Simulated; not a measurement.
Run report: PtSe, single-point calculation

PtSe (Fm-3m, 2 atoms in the cell), computed with DFT, PBEsol, PAW with the program's default frozen-core files, scalar-relativistic, no spin polarisation.

Its volume is 0.82 times that of the source entry. It belongs to a series of runs on one base structure; here: volume scaled by 0.823, to set the pressure. Figures and captions count atoms from 1; the log counts them from 0 in places.

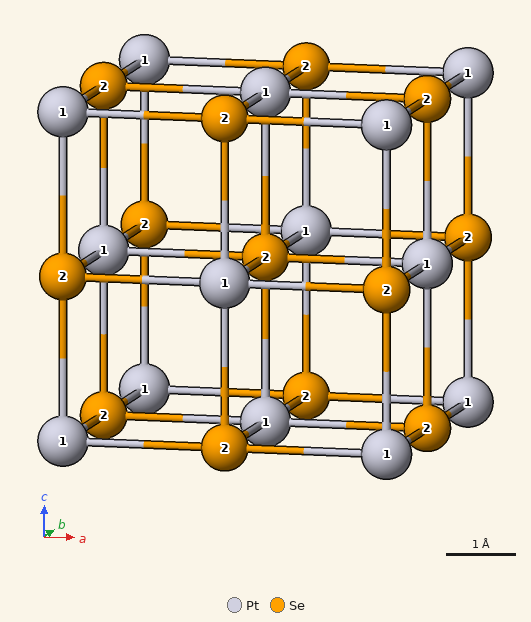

Figure 1. The input geometry (ball-and-stick view of the cell 4 times as large as that of the calculation, set on its symmetry axes, seen slightly off an axis; atoms are numbered from 1 in the order of the input). An atom can appear more than once, as a periodic image. Near neighbours in the periodic cell (some may lie outside the picture): Pt has 6 Se at 2.44 Å; Se has 6 Pt at 2.44 Å.

**Input**
```yaml
crystal:
  lattice:
    - [0.0, 2.4420455617, 2.4420455617]
    - [2.4420455617, 0.0, 2.4420455617]
    - [2.4420455617, 2.4420455617, 0.0]
  atoms:
    - { symbol: Pt, position: [0.0, 0.0, 0.0] }
    - { symbol: Se, position: [0.5, 0.5, 0.5] }
kpoints:
  mp_grid: { grid: [14, 14, 14] }
scf:
  occupations: { method: fermi_dirac, width: 0.05 }
hamiltonian:
  xc: pbesol
  pseudopotentials: { kind: paw }
output:
  forces: true
  stress: true
  eigenvalues: true
```

Command:
```bash
dft run input.yaml --threads 1 --pin off --max-ram 3584MiB --backend cpu --events-out ev --progress --plain --runs-dir out
```

**Log**
```
Engine: dft, aarch64-unknown-linux-gnu
Pseudopotentials: kind: paw
Pseudopotential: Pt, paw, valence charge 18, recommended cutoff 420 eV (normal), Pt.paw
Pseudopotential: Se, paw, valence charge 16, recommended cutoff 420 eV (normal), Se.paw
Functional definition: PBEsol
  exchange = pbesol_x
  correlation = pbesol_c
Crystal: 2 atoms, lattice volume = 29.127 Å³
Basis set: ecut = 420 eV, 537 PW (Γ), exchange–correlation on 48×48×48 points (8 copies of the dense FFT grid, shifted against one another)
Bands: 21, of which v1, the nominal top of the filled ones, is band 17 counted from 1 (16 counted from 0)
Symmetry: 48 space group operations
Space group: Fm-3m (ITA 225), of the structure as read, at distance tolerance 3.1e-5 Å
k-points: 104 of 2744
Non-local potential: Pt, projectors of the file, l = 0: 3, l = 1: 2, l = 2: 2, l = 3: 1
Non-local potential: Se, projectors of the file, l = 0: 2, l = 1: 2, l = 2: 3, l = 3: 1
PAW form: soft (Blöchl's): semilocal exchange-correlation on the pseudo side does not see the compensation charge
PAW frozen core: Pt, regenerated for the run's functional, and the local potential with it (the file was generated under x = pbe(κ = 0.804, μ = 0.2195149727645171), c = pbe(β = 0.06672455060314922))
PAW frozen core: Se, regenerated for the run's functional, and the local potential with it (the file was generated under x = pbe(κ = 0.804, μ = 0.2195149727645171), c = pbe(β = 0.06672455060314922))
PAW one-centre angular grid: Pt, 590 points (default); XC on 64 Gauss nodes
PAW one-centre angular grid: Se, 590 points (default); XC on 64 Gauss nodes
Initial density: superposition of atomic densities (neutral atoms: chi_scale 0, normalization atom), corrected by the library's trained network
Initial wavefunctions: pseudopotential atomic-orbital guess
Functional: x = pbesol(κ = 0.804, μ = 0.12345679012345678), c = pbesol(β = 0.046)
SCF iter   1: F=—  HF=-17807.332784 eV  |F-HF|=—  |Δ(HF+E_count)|=         —  Δρ=9.93e-3  dr2=3.19e-2  ethr=1.77e-3  ⟨swp⟩=5.2  Hψ=9463  notcnv=0
preconditioner: auto → Kerker (q_TF=auto, 2.800 Å⁻¹)  [metal: Δε(μ)=0.052 eV  Ē_g=11.703 eV  σ=0.050 eV  W_gap=0.24  n_scr=14 (ndim 8)  ℏωp=27.5 eV  f_vac=0.000  D(μ)=1.15/eV (n_scr^D=14)]
SCF iter   2: F=—  HF=-17807.324636 eV  |F-HF|=—  |Δ(HF+E_count)|=   8.15e-3  Δρ=3.94e-3  dr2=3.32e-3  ethr=9.38e-5  ⟨swp⟩=2.1  Hψ=3629  notcnv=0  defer=11
SCF iter   3: F=—  HF=-17807.323843 eV  |F-HF|=—  |Δ(HF+E_count)|=   7.93e-4  Δρ=1.50e-3  dr2=2.92e-4  ethr=9.76e-6  ⟨swp⟩=2.0  Hψ=2806  notcnv=0  defer=12
SCF iter   4: F=—  HF=-17807.323859 eV  |F-HF|=—  |Δ(HF+E_count)|=   1.61e-5  Δρ=2.50e-4  dr2=2.01e-5  ethr=8.58e-7  ⟨swp⟩=2.5  Hψ=3675  notcnv=0  defer=12
SCF iter   5: F=—  HF=-17807.323851 eV  |F-HF|=—  |Δ(HF+E_count)|=   7.64e-6  Δρ=1.32e-4  dr2=5.19e-6  ethr=5.91e-8  ⟨swp⟩=2.0  Hψ=3419  notcnv=0  defer=12
SCF iter   6: F=—  HF=-17807.323851 eV  |F-HF|=—  |Δ(HF+E_count)|=   6.86e-9  Δρ=3.16e-5  dr2=2.62e-7  ethr=1.53e-8  ⟨swp⟩=2.0  Hψ=3489  notcnv=0  defer=12
SCF iter   7: F=-17807.323851 eV  HF=-17807.323851 eV  |F-HF|=3.23e-9  |Δ(HF+E_count)|=   3.77e-8  Δρ=5.84e-6  dr2=7.86e-9  ethr=2.94e-10  ⟨swp⟩=5.2  Hψ=9220  notcnv=0
SCF 1 converged in 7 iterations: F = -17807.323851 eV  dr2 = 7.86e-9
  greatest PAW one-centre occupation: 1.000 electrons in one spin orbital (limit 2), on the Pt atom at site 0 (counted from 0), in its partial waves of l = 0
SCF converged after 7 iterations
Free energy (F): -17807.323851 eV
Harris-Foulkes:  -17807.323851 eV  (|F-HF|=3.23e-9)
Internal energy: -17807.314617 eV  (E = F + TS)
E sigma→0 (E₀):  -17807.319234 eV
Entropy (-TS):   -0.009235 eV (-4.617 meV/atom)
Fermi energy:    21.476588 eV
--- Per-component energies (eV) ---
  E_band       = -375.608980
  E_kinetic    = 771.883638
  E_local      = -3310.742797  (includes V_loc(G=0)·N_el)
  E_nonlocal   = -385.107934
  E_hartree    = 1517.694571
  E_xc         = -369.118844
  E_vxc        = -407.774914  (∫ρ·V_xc dr)
  E_paw        = -11187.866081  (= ΣΔE_a)
  E_vpaw       = -79.253108  (= ΣTr[D̂ρ^β])
  E_aug_tail   = -0.000415  (compensation charges beyond the density's cutoff)
  E_ewald      = -4845.352186
  E_core_change = 1.295432  (= ΣΔE_core)
  E_smearing   = -0.009235  (= −TS)
  E_closure    = 0.000000  (closes the sum)
  Σ components = -17807.323851   (vs F -17807.323851, Δ=0.00e0)
--- Forces (eV/Å), atoms counted from 1 ---
  atom   1  Pt    -0.00000000     0.00000000     0.00000000
  atom   2  Se     0.00000000    -0.00000000     0.00000000
  max |Σ_I F_I| component: 7.10e-30 eV/Å
--- Stress (GPa, compression-positive) ---
       48.329567       0.000000       0.000000
       -0.000000      48.329567      -0.000000
        0.000000      -0.000000      48.329567
  P = ⅓ Tr σ = 48.3296 GPa (483.296 kbar)
--- Band table (eV; the first three rows and the last of 104) ---
  k-point 0: bands = ["-77.4577", "-31.7376", "-31.7376", "-31.7376", "-27.7770", "-27.7770", "-27.7666", "-27.7666", "-27.7666", "3.8841", "16.7203", "16.7203", "16.7203", "16.8799", "16.8799", "19.5710", "19.5710", "19.5710", "24.4968", "30.1684", "34.1042"]
  k-point 1: bands = ["-77.4577", "-31.7399", "-31.7383", "-31.7383", "-27.7764", "-27.7764", "-27.7665", "-27.7665", "-27.7665", "3.9725", "16.5121", "16.5309", "16.5309", "16.8158", "16.8158", "19.2767", "19.9917", "19.9917", "25.0329", "30.1723", "33.5068"]
  k-point 2: bands = ["-77.4575", "-31.7462", "-31.7403", "-31.7403", "-27.7747", "-27.7747", "-27.7662", "-27.7662", "-27.7662", "4.2328", "15.8378", "15.9104", "15.9104", "16.9916", "16.9916", "18.8376", "20.9235", "20.9235", "26.1796", "29.9214", "32.8207"]
  k-point 103: bands = ["-77.4562", "-31.7687", "-31.7636", "-31.7599", "-27.7765", "-27.7682", "-27.7656", "-27.7646", "-27.7631", "6.3126", "13.9648", "14.0955", "14.3430", "18.6265", "18.8622", "18.9049", "18.9497", "19.9047", "27.4363", "30.2802", "30.8785"]
```

**Results in brief**

- outcome: converged
- space group (tolerance 0.01 Å): Fm-3m (225)
- electrons treated: 34
- free energy: −17807.3239 eV
- Fermi energy: 21.477 eV
- pressure: 48.33 GPa
- largest force (length of the vector): under 0.001 eV/Å
- hardware: 1 thread of Arm Neoverse V2, 112 GiB of memory available, shared host
- wall time: 3.1 s
- peak memory: 0.34 GiB

**Remarks**

Spin–orbit coupling is left out, which matters for Pt. The cell is under a pressure of 48 GPa at this level, so it is not at its equilibrium volume.
